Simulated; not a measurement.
Run report: C4H9B, molecular dynamics (part 1 of 2)

- system: C4H9B, SMILES C=CBCC
- method: RKS B3LYP-D4/6-31G

It belongs to a series of runs on one base structure; here: dynamics from the last frame of an earlier run.

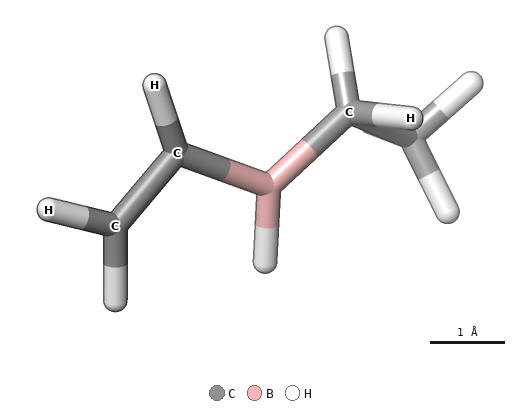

*The input geometry (stick view, seen at an oblique angle).*

Bond lengths as drawn: B–C 1.53 to 1.57 Å, B–H 1.11 Å, C–C 1.35 to 1.56 Å and C–H 1.05 to 1.14 Å.

The input
```yaml
crystal:
  periodic: [false, false, false]
  atoms:
    - { symbol: C, position_ang: [-1.35668, 2.213222, 0.966465] }
    - { symbol: C, position_ang: [-1.101527, 0.884344, 0.991165] }
    - { symbol: B, position_ang: [-0.117041, 0.388983, -0.120247] }
    - { symbol: C, position_ang: [0.135653, -1.110309, -0.280875] }
    - { symbol: C, position_ang: [1.516255, -1.45604, -0.925911] }
    - { symbol: H, position_ang: [-0.781355, 2.969874, 0.415245] }
    - { symbol: H, position_ang: [-2.030257, 2.655056, 1.708463] }
    - { symbol: H, position_ang: [-1.847723, 0.404488, 1.69507] }
    - { symbol: H, position_ang: [0.44942, 1.193231, -0.643239] }
    - { symbol: H, position_ang: [-0.509228, -1.528748, -1.123676] }
    - { symbol: H, position_ang: [0.176694, -1.797545, 0.507322] }
    - { symbol: H, position_ang: [1.514029, -2.554327, -1.106926] }
    - { symbol: H, position_ang: [2.385904, -1.337129, -0.216693] }
    - { symbol: H, position_ang: [1.73407, -0.987749, -1.944691] }
basis:
  gaussian: { orbitals: "6-31G" }
hamiltonian:
  xc: b3lyp
  dispersion: d4
md:
  timestep: 0.25
  n_steps: 166
  ensemble: nvt_langevin
  temperature: 300.0
  initial_velocities: maxwell_boltzmann
  seed: 531503
  friction: 0.02
```

Command:
```bash
dft run input.yaml --threads 1 --pin off --max-ram 2048MiB --backend cpu --events-out ev --progress --plain --runs-dir out
```

Log
```
Engine: dft, x86_64-unknown-linux-gnu
Functional definition: B3LYP
  parameter a0 = 0.2
  parameter ax = 0.72
  parameter ac = 0.81
  exchange = (1 - a0 - ax)*slater_x + ax*b88_x + a0*exact_x
  correlation = (1 - ac)*vwn_rpa_c + ac*lyp_c
987 factors; integrals over basis functions are off by at most 2.0e-4 eV
mean field evaluation 1: about -4961.1915 eV, gradient 5.4e1 eV
mean field evaluation 2: about -4959.3131 eV, gradient 5.9e1 eV
mean field evaluation 4: about -4968.6563 eV, gradient 3.6e0 eV
mean field evaluation 8: about -4968.6813 eV, gradient 3.3e-2 eV
mean field -4968.68127945 eV, -182.5956691265 hartree, gradient 1.6e-5 eV, S^2 0.000000; 0 other end points of the search recorded, 0 dependent functions left out
the calculation of the forces begins
reference -4968.68150190 eV, -182.5956773017 hartree; 19, 19 occupied and 44, 44 virtual orbitals, 987 factors
md step     0: t =     0.00 fs  T =   278.6 K  F+E_penalty+E_count = -4969.05043884 eV  E_kin = 0.504114 eV  (24 SCF iters)
these checks for a lower state are left out or cut short: starts, cluster_reference, orbital_swaps, neighbouring_geometries, increment
987 factors; integrals over basis functions are off by at most 1.9e-4 eV
mean field evaluation 16: about -4968.6842 eV, gradient 4.4e-1 eV
mean field -4968.67670851 eV, -182.5955011476 hartree, gradient 4.4e-5 eV, S^2 0.000000; 0 other end points of the search recorded, 0 dependent functions left out
the calculation of the forces begins
reference -4968.67693089 eV, -182.5955093199 hartree; 19, 19 occupied and 44, 44 virtual orbitals, 987 factors
md step     1: t =     0.25 fs  T =   261.9 K  F+E_penalty+E_count = -4969.04589982 eV  E_kin = 0.473857 eV  (25 SCF iters)
[... from here on the SCF iterations and repeated set-up lines of each step are left out, up to the last step ...]
md step     2: t =     0.50 fs  T =   269.6 K  F+E_penalty+E_count = -4969.05249279 eV  E_kin = 0.487956 eV  (25 SCF iters)
md step     3: t =     0.75 fs  T =   274.3 K  F+E_penalty+E_count = -4969.06984845 eV  E_kin = 0.496297 eV  (25 SCF iters)
md step     4: t =     1.00 fs  T =   287.0 K  F+E_penalty+E_count = -4969.09551246 eV  E_kin = 0.519300 eV  (25 SCF iters)
md step     5: t =     1.25 fs  T =   310.0 K  F+E_penalty+E_count = -4969.12785976 eV  E_kin = 0.560955 eV  (25 SCF iters)
md step     6: t =     1.50 fs  T =   320.5 K  F+E_penalty+E_count = -4969.16632873 eV  E_kin = 0.579981 eV  (25 SCF iters)
md step     7: t =     1.75 fs  T =   345.0 K  F+E_penalty+E_count = -4969.20858839 eV  E_kin = 0.624377 eV  (25 SCF iters)
md step     8: t =     2.00 fs  T =   379.9 K  F+E_penalty+E_count = -4969.25205315 eV  E_kin = 0.687397 eV  (25 SCF iters)
md step     9: t =     2.25 fs  T =   393.7 K  F+E_penalty+E_count = -4969.29351461 eV  E_kin = 0.712371 eV  (25 SCF iters)
md step    10: t =     2.50 fs  T =   426.0 K  F+E_penalty+E_count = -4969.33102169 eV  E_kin = 0.770836 eV  (26 SCF iters)
md step    11: t =     2.75 fs  T =   450.3 K  F+E_penalty+E_count = -4969.36376273 eV  E_kin = 0.814816 eV  (25 SCF iters)
md step    12: t =     3.00 fs  T =   456.5 K  F+E_penalty+E_count = -4969.38975871 eV  E_kin = 0.826135 eV  (25 SCF iters)
md step    13: t =     3.25 fs  T =   450.5 K  F+E_penalty+E_count = -4969.40881743 eV  E_kin = 0.815208 eV  (25 SCF iters)
md step    14: t =     3.50 fs  T =   457.7 K  F+E_penalty+E_count = -4969.42172029 eV  E_kin = 0.828302 eV  (25 SCF iters)
md step    15: t =     3.75 fs  T =   448.1 K  F+E_penalty+E_count = -4969.42789903 eV  E_kin = 0.810820 eV  (25 SCF iters)
md step    16: t =     4.00 fs  T =   446.3 K  F+E_penalty+E_count = -4969.42741666 eV  E_kin = 0.807724 eV  (25 SCF iters)
md step    17: t =     4.25 fs  T =   441.8 K  F+E_penalty+E_count = -4969.42272048 eV  E_kin = 0.799516 eV  (25 SCF iters)
md step    18: t =     4.50 fs  T =   454.3 K  F+E_penalty+E_count = -4969.41521838 eV  E_kin = 0.822094 eV  (25 SCF iters)
md step    19: t =     4.75 fs  T =   462.8 K  F+E_penalty+E_count = -4969.40395305 eV  E_kin = 0.837517 eV  (25 SCF iters)
md step    20: t =     5.00 fs  T =   456.2 K  F+E_penalty+E_count = -4969.39122159 eV  E_kin = 0.825552 eV  (26 SCF iters)
md step    21: t =     5.25 fs  T =   454.6 K  F+E_penalty+E_count = -4969.37798258 eV  E_kin = 0.822731 eV  (26 SCF iters)
md step    22: t =     5.50 fs  T =   448.3 K  F+E_penalty+E_count = -4969.36573570 eV  E_kin = 0.811202 eV  (25 SCF iters)
md step    23: t =     5.75 fs  T =   442.2 K  F+E_penalty+E_count = -4969.35735674 eV  E_kin = 0.800234 eV  (26 SCF iters)
md step    24: t =     6.00 fs  T =   429.5 K  F+E_penalty+E_count = -4969.35430769 eV  E_kin = 0.777324 eV  (25 SCF iters)
md step    25: t =     6.25 fs  T =   437.3 K  F+E_penalty+E_count = -4969.35749597 eV  E_kin = 0.791389 eV  (26 SCF iters)
md step    26: t =     6.50 fs  T =   447.8 K  F+E_penalty+E_count = -4969.36599549 eV  E_kin = 0.810408 eV  (25 SCF iters)
md step    27: t =     6.75 fs  T =   462.5 K  F+E_penalty+E_count = -4969.38028231 eV  E_kin = 0.837016 eV  (25 SCF iters)
md step    28: t =     7.00 fs  T =   479.9 K  F+E_penalty+E_count = -4969.39963973 eV  E_kin = 0.868386 eV  (25 SCF iters)
md step    29: t =     7.25 fs  T =   469.8 K  F+E_penalty+E_count = -4969.42201083 eV  E_kin = 0.850242 eV  (26 SCF iters)
md step    30: t =     7.50 fs  T =   464.8 K  F+E_penalty+E_count = -4969.44692070 eV  E_kin = 0.841135 eV  (25 SCF iters)
md step    31: t =     7.75 fs  T =   461.4 K  F+E_penalty+E_count = -4969.47323563 eV  E_kin = 0.834988 eV  (25 SCF iters)
md step    32: t =     8.00 fs  T =   462.1 K  F+E_penalty+E_count = -4969.49914240 eV  E_kin = 0.836315 eV  (25 SCF iters)
md step    33: t =     8.25 fs  T =   475.8 K  F+E_penalty+E_count = -4969.52307768 eV  E_kin = 0.861050 eV  (25 SCF iters)
md step    34: t =     8.50 fs  T =   490.2 K  F+E_penalty+E_count = -4969.54414154 eV  E_kin = 0.887036 eV  (25 SCF iters)
md step    35: t =     8.75 fs  T =   502.7 K  F+E_penalty+E_count = -4969.56029983 eV  E_kin = 0.909791 eV  (26 SCF iters)
md step    36: t =     9.00 fs  T =   510.6 K  F+E_penalty+E_count = -4969.57039793 eV  E_kin = 0.923976 eV  (26 SCF iters)
md step    37: t =     9.25 fs  T =   504.7 K  F+E_penalty+E_count = -4969.57439547 eV  E_kin = 0.913249 eV  (25 SCF iters)
md step    38: t =     9.50 fs  T =   495.6 K  F+E_penalty+E_count = -4969.57239464 eV  E_kin = 0.896861 eV  (25 SCF iters)
md step    39: t =     9.75 fs  T =   487.3 K  F+E_penalty+E_count = -4969.56571748 eV  E_kin = 0.881795 eV  (25 SCF iters)
md step    40: t =    10.00 fs  T =   467.8 K  F+E_penalty+E_count = -4969.55526414 eV  E_kin = 0.846589 eV  (25 SCF iters)
md step    41: t =    10.25 fs  T =   461.7 K  F+E_penalty+E_count = -4969.54187509 eV  E_kin = 0.835421 eV  (25 SCF iters)
md step    42: t =    10.50 fs  T =   420.4 K  F+E_penalty+E_count = -4969.52629139 eV  E_kin = 0.760816 eV  (25 SCF iters)
md step    43: t =    10.75 fs  T =   414.0 K  F+E_penalty+E_count = -4969.50997390 eV  E_kin = 0.749107 eV  (25 SCF iters)
md step    44: t =    11.00 fs  T =   395.7 K  F+E_penalty+E_count = -4969.49485104 eV  E_kin = 0.716059 eV  (25 SCF iters)
md step    45: t =    11.25 fs  T =   401.0 K  F+E_penalty+E_count = -4969.48140955 eV  E_kin = 0.725748 eV  (25 SCF iters)
md step    46: t =    11.50 fs  T =   387.7 K  F+E_penalty+E_count = -4969.46905791 eV  E_kin = 0.701521 eV  (25 SCF iters)
md step    47: t =    11.75 fs  T =   383.9 K  F+E_penalty+E_count = -4969.45959255 eV  E_kin = 0.694742 eV  (26 SCF iters)
md step    48: t =    12.00 fs  T =   397.7 K  F+E_penalty+E_count = -4969.45582124 eV  E_kin = 0.719733 eV  (26 SCF iters)
md step    49: t =    12.25 fs  T =   398.9 K  F+E_penalty+E_count = -4969.45758496 eV  E_kin = 0.721912 eV  (25 SCF iters)
md step    50: t =    12.50 fs  T =   398.1 K  F+E_penalty+E_count = -4969.46319371 eV  E_kin = 0.720507 eV  (25 SCF iters)
md step    51: t =    12.75 fs  T =   422.0 K  F+E_penalty+E_count = -4969.47188104 eV  E_kin = 0.763752 eV  (25 SCF iters)
md step    52: t =    13.00 fs  T =   430.3 K  F+E_penalty+E_count = -4969.48431645 eV  E_kin = 0.778611 eV  (25 SCF iters)
md step    53: t =    13.25 fs  T =   445.1 K  F+E_penalty+E_count = -4969.50203383 eV  E_kin = 0.805501 eV  (25 SCF iters)
md step    54: t =    13.50 fs  T =   467.6 K  F+E_penalty+E_count = -4969.52249711 eV  E_kin = 0.846169 eV  (26 SCF iters)
md step    55: t =    13.75 fs  T =   477.3 K  F+E_penalty+E_count = -4969.54322373 eV  E_kin = 0.863812 eV  (24 SCF iters)
md step    56: t =    14.00 fs  T =   477.3 K  F+E_penalty+E_count = -4969.56354834 eV  E_kin = 0.863708 eV  (24 SCF iters)
md step    57: t =    14.25 fs  T =   502.9 K  F+E_penalty+E_count = -4969.58300902 eV  E_kin = 0.910000 eV  (26 SCF iters)
md step    58: t =    14.50 fs  T =   503.9 K  F+E_penalty+E_count = -4969.60125091 eV  E_kin = 0.911855 eV  (25 SCF iters)
md step    59: t =    14.75 fs  T =   504.4 K  F+E_penalty+E_count = -4969.61707648 eV  E_kin = 0.912851 eV  (25 SCF iters)
md step    60: t =    15.00 fs  T =   513.3 K  F+E_penalty+E_count = -4969.62861452 eV  E_kin = 0.928886 eV  (25 SCF iters)
md step    61: t =    15.25 fs  T =   517.5 K  F+E_penalty+E_count = -4969.63469392 eV  E_kin = 0.936518 eV  (25 SCF iters)
md step    62: t =    15.50 fs  T =   528.6 K  F+E_penalty+E_count = -4969.63536792 eV  E_kin = 0.956501 eV  (26 SCF iters)
md step    63: t =    15.75 fs  T =   538.6 K  F+E_penalty+E_count = -4969.63017614 eV  E_kin = 0.974689 eV  (25 SCF iters)
md step    64: t =    16.00 fs  T =   535.3 K  F+E_penalty+E_count = -4969.61932607 eV  E_kin = 0.968642 eV  (25 SCF iters)
md step    65: t =    16.25 fs  T =   561.3 K  F+E_penalty+E_count = -4969.60461771 eV  E_kin = 1.015817 eV  (26 SCF iters)
md step    66: t =    16.50 fs  T =   539.2 K  F+E_penalty+E_count = -4969.58806873 eV  E_kin = 0.975771 eV  (26 SCF iters)
md step    67: t =    16.75 fs  T =   536.3 K  F+E_penalty+E_count = -4969.57067933 eV  E_kin = 0.970509 eV  (26 SCF iters)
md step    68: t =    17.00 fs  T =   524.0 K  F+E_penalty+E_count = -4969.55299287 eV  E_kin = 0.948334 eV  (26 SCF iters)
md step    69: t =    17.25 fs  T =   498.1 K  F+E_penalty+E_count = -4969.53601235 eV  E_kin = 0.901310 eV  (25 SCF iters)
md step    70: t =    17.50 fs  T =   506.5 K  F+E_penalty+E_count = -4969.52054674 eV  E_kin = 0.916623 eV  (25 SCF iters)
md step    71: t =    17.75 fs  T =   497.0 K  F+E_penalty+E_count = -4969.50737809 eV  E_kin = 0.899474 eV  (26 SCF iters)
md step    72: t =    18.00 fs  T =   467.4 K  F+E_penalty+E_count = -4969.49609328 eV  E_kin = 0.845910 eV  (26 SCF iters)
md step    73: t =    18.25 fs  T =   460.1 K  F+E_penalty+E_count = -4969.48659751 eV  E_kin = 0.832540 eV  (25 SCF iters)
md step    74: t =    18.50 fs  T =   441.6 K  F+E_penalty+E_count = -4969.47977830 eV  E_kin = 0.799058 eV  (25 SCF iters)
md step    75: t =    18.75 fs  T =   435.0 K  F+E_penalty+E_count = -4969.47502507 eV  E_kin = 0.787180 eV  (25 SCF iters)
md step    76: t =    19.00 fs  T =   433.4 K  F+E_penalty+E_count = -4969.47217070 eV  E_kin = 0.784346 eV  (25 SCF iters)
md step    77: t =    19.25 fs  T =   427.9 K  F+E_penalty+E_count = -4969.47188340 eV  E_kin = 0.774258 eV  (26 SCF iters)
md step    78: t =    19.50 fs  T =   424.6 K  F+E_penalty+E_count = -4969.47241597 eV  E_kin = 0.768300 eV  (26 SCF iters)
md step    79: t =    19.75 fs  T =   416.7 K  F+E_penalty+E_count = -4969.47168081 eV  E_kin = 0.754060 eV  (26 SCF iters)
md step    80: t =    20.00 fs  T =   396.1 K  F+E_penalty+E_count = -4969.46946837 eV  E_kin = 0.716797 eV  (26 SCF iters)
md step    81: t =    20.25 fs  T =   405.6 K  F+E_penalty+E_count = -4969.46609838 eV  E_kin = 0.734031 eV  (26 SCF iters)
md step    82: t =    20.50 fs  T =   397.4 K  F+E_penalty+E_count = -4969.46152127 eV  E_kin = 0.719084 eV  (26 SCF iters)
md step    83: t =    20.75 fs  T =   388.6 K  F+E_penalty+E_count = -4969.45716714 eV  E_kin = 0.703167 eV  (25 SCF iters)
md step    84: t =    21.00 fs  T =   375.3 K  F+E_penalty+E_count = -4969.45366632 eV  E_kin = 0.679242 eV  (25 SCF iters)
md step    85: t =    21.25 fs  T =   374.7 K  F+E_penalty+E_count = -4969.45029462 eV  E_kin = 0.678095 eV  (25 SCF iters)
md step    86: t =    21.50 fs  T =   390.6 K  F+E_penalty+E_count = -4969.44687946 eV  E_kin = 0.706784 eV  (26 SCF iters)
md step    87: t =    21.75 fs  T =   391.9 K  F+E_penalty+E_count = -4969.44262177 eV  E_kin = 0.709238 eV  (25 SCF iters)
md step    88: t =    22.00 fs  T =   411.7 K  F+E_penalty+E_count = -4969.43782115 eV  E_kin = 0.745050 eV  (25 SCF iters)
md step    89: t =    22.25 fs  T =   408.2 K  F+E_penalty+E_count = -4969.43389853 eV  E_kin = 0.738654 eV  (26 SCF iters)
md step    90: t =    22.50 fs  T =   403.1 K  F+E_penalty+E_count = -4969.42851659 eV  E_kin = 0.729377 eV  (25 SCF iters)
md step    91: t =    22.75 fs  T =   391.0 K  F+E_penalty+E_count = -4969.42069727 eV  E_kin = 0.707548 eV  (26 SCF iters)
md step    92: t =    23.00 fs  T =   380.4 K  F+E_penalty+E_count = -4969.41284688 eV  E_kin = 0.688327 eV  (25 SCF iters)
md step    93: t =    23.25 fs  T =   374.5 K  F+E_penalty+E_count = -4969.40973895 eV  E_kin = 0.677651 eV  (26 SCF iters)
md step    94: t =    23.50 fs  T =   364.8 K  F+E_penalty+E_count = -4969.41260653 eV  E_kin = 0.660067 eV  (25 SCF iters)
md step    95: t =    23.75 fs  T =   374.5 K  F+E_penalty+E_count = -4969.42117672 eV  E_kin = 0.677736 eV  (25 SCF iters)
md step    96: t =    24.00 fs  T =   385.0 K  F+E_penalty+E_count = -4969.43470309 eV  E_kin = 0.696717 eV  (25 SCF iters)
md step    97: t =    24.25 fs  T =   403.6 K  F+E_penalty+E_count = -4969.45008618 eV  E_kin = 0.730312 eV  (25 SCF iters)
md step    98: t =    24.50 fs  T =   429.0 K  F+E_penalty+E_count = -4969.46386111 eV  E_kin = 0.776336 eV  (26 SCF iters)
md step    99: t =    24.75 fs  T =   427.6 K  F+E_penalty+E_count = -4969.47332201 eV  E_kin = 0.773781 eV  (25 SCF iters)
md step   100: t =    25.00 fs  T =   428.2 K  F+E_penalty+E_count = -4969.47779586 eV  E_kin = 0.774921 eV  (24 SCF iters)
md step   101: t =    25.25 fs  T =   421.2 K  F+E_penalty+E_count = -4969.47739405 eV  E_kin = 0.762150 eV  (25 SCF iters)
md step   102: t =    25.50 fs  T =   412.0 K  F+E_penalty+E_count = -4969.47350499 eV  E_kin = 0.745615 eV  (26 SCF iters)
md step   103: t =    25.75 fs  T =   398.3 K  F+E_penalty+E_count = -4969.46678144 eV  E_kin = 0.720709 eV  (25 SCF iters)
md step   104: t =    26.00 fs  T =   384.3 K  F+E_penalty+E_count = -4969.45824120 eV  E_kin = 0.695443 eV  (26 SCF iters)
md step   105: t =    26.25 fs  T =   372.3 K  F+E_penalty+E_count = -4969.44976856 eV  E_kin = 0.673732 eV  (25 SCF iters)
md step   106: t =    26.50 fs  T =   369.3 K  F+E_penalty+E_count = -4969.44184349 eV  E_kin = 0.668346 eV  (26 SCF iters)
md step   107: t =    26.75 fs  T =   355.6 K  F+E_penalty+E_count = -4969.43586703 eV  E_kin = 0.643499 eV  (26 SCF iters)
md step   108: t =    27.00 fs  T =   353.8 K  F+E_penalty+E_count = -4969.43367439 eV  E_kin = 0.640264 eV  (25 SCF iters)
md step   109: t =    27.25 fs  T =   351.9 K  F+E_penalty+E_count = -4969.43635077 eV  E_kin = 0.636778 eV  (26 SCF iters)
md step   110: t =    27.50 fs  T =   359.1 K  F+E_penalty+E_count = -4969.44274273 eV  E_kin = 0.649753 eV  (26 SCF iters)
md step   111: t =    27.75 fs  T =   363.3 K  F+E_penalty+E_count = -4969.45053456 eV  E_kin = 0.657422 eV  (26 SCF iters)
md step   112: t =    28.00 fs  T =   359.2 K  F+E_penalty+E_count = -4969.46023101 eV  E_kin = 0.649991 eV  (26 SCF iters)
md step   113: t =    28.25 fs  T =   371.6 K  F+E_penalty+E_count = -4969.47333574 eV  E_kin = 0.672380 eV  (25 SCF iters)
md step   114: t =    28.50 fs  T =   375.8 K  F+E_penalty+E_count = -4969.48846552 eV  E_kin = 0.680051 eV  (25 SCF iters)
md step   115: t =    28.75 fs  T =   390.6 K  F+E_penalty+E_count = -4969.50297127 eV  E_kin = 0.706852 eV  (25 SCF iters)
md step   116: t =    29.00 fs  T =   395.0 K  F+E_penalty+E_count = -4969.51469784 eV  E_kin = 0.714816 eV  (25 SCF iters)
md step   117: t =    29.25 fs  T =   404.4 K  F+E_penalty+E_count = -4969.52286791 eV  E_kin = 0.731909 eV  (25 SCF iters)
md step   118: t =    29.50 fs  T =   410.5 K  F+E_penalty+E_count = -4969.52653969 eV  E_kin = 0.742834 eV  (26 SCF iters)
md step   119: t =    29.75 fs  T =   405.7 K  F+E_penalty+E_count = -4969.52446070 eV  E_kin = 0.734243 eV  (24 SCF iters)
md step   120: t =    30.00 fs  T =   394.5 K  F+E_penalty+E_count = -4969.51654422 eV  E_kin = 0.713982 eV  (26 SCF iters)
md step   121: t =    30.25 fs  T =   394.0 K  F+E_penalty+E_count = -4969.50413095 eV  E_kin = 0.712995 eV  (25 SCF iters)
md step   122: t =    30.50 fs  T =   361.0 K  F+E_penalty+E_count = -4969.48788666 eV  E_kin = 0.653356 eV  (25 SCF iters)
md step   123: t =    30.75 fs  T =   362.6 K  F+E_penalty+E_count = -4969.46833474 eV  E_kin = 0.656212 eV  (25 SCF iters)
md step   124: t =    31.00 fs  T =   356.6 K  F+E_penalty+E_count = -4969.44681835 eV  E_kin = 0.645382 eV  (26 SCF iters)
md step   125: t =    31.25 fs  T =   345.3 K  F+E_penalty+E_count = -4969.42422723 eV  E_kin = 0.624873 eV  (25 SCF iters)
md step   126: t =    31.50 fs  T =   325.8 K  F+E_penalty+E_count = -4969.40066702 eV  E_kin = 0.589597 eV  (26 SCF iters)
md step   127: t =    31.75 fs  T =   325.4 K  F+E_penalty+E_count = -4969.37757508 eV  E_kin = 0.588821 eV  (26 SCF iters)
md step   128: t =    32.00 fs  T =   305.6 K  F+E_penalty+E_count = -4969.35643676 eV  E_kin = 0.553091 eV  (25 SCF iters)
md step   129: t =    32.25 fs  T =   305.0 K  F+E_penalty+E_count = -4969.33694131 eV  E_kin = 0.551943 eV  (26 SCF iters)
md step   130: t =    32.50 fs  T =   280.5 K  F+E_penalty+E_count = -4969.31870667 eV  E_kin = 0.507673 eV  (25 SCF iters)
md step   131: t =    32.75 fs  T =   261.5 K  F+E_penalty+E_count = -4969.30425613 eV  E_kin = 0.473223 eV  (26 SCF iters)
```

The B3LYP-D4/6-31G dynamics run behind this (14 atoms in its input) took 3.5 min of wall time on one thread of AMD EPYC 9R45 (Zen 5), with a peak memory of 0.15 GiB. The host was shared, so the time is rough. The program was a development build.
